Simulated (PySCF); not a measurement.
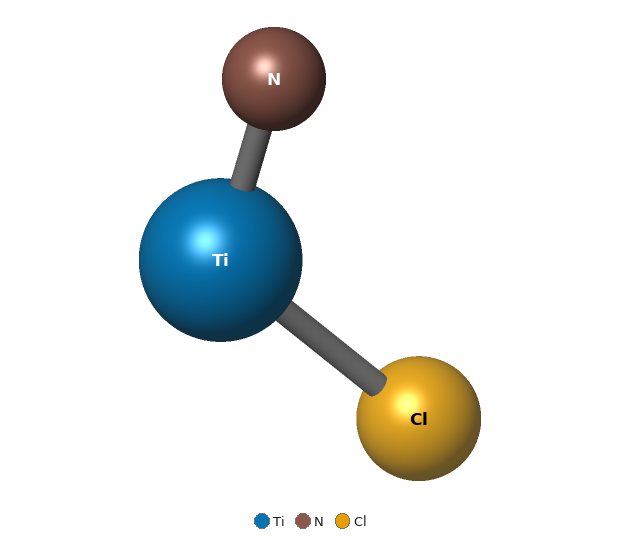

The species is neutral and a spin singlet. The computed structure is the end point of a PBE0/def2-TZVP optimisation. Level of theory: RKS-based PBE0, Ti def2-TZVP, N def2-TZVP, Cl def2-TZVP; non-relativistic; density fitting (PySCF 2.14.0).

Predict the main results.

The species is TiNCl.
- dipole moment: 5.99 D
- HOMO energy (Kohn–Sham orbital): −7.11 eV
- LUMO energy (Kohn–Sham orbital): −2.64 eV
- HOMO–LUMO gap: 4.47 eV
- mean static polarisability: 41.4 bohr³
- ideal-gas entropy at 298 K (rigid rotor, harmonic): 281.0 J/(mol K)
- harmonic zero-point energy: 10.6 kJ/mol

The search tried a few shapes and spins; others may lie lower.

Time and hardware: the PySCF run behind this (3 atoms in its input) took 19 s on 4 threads (processor not recorded).
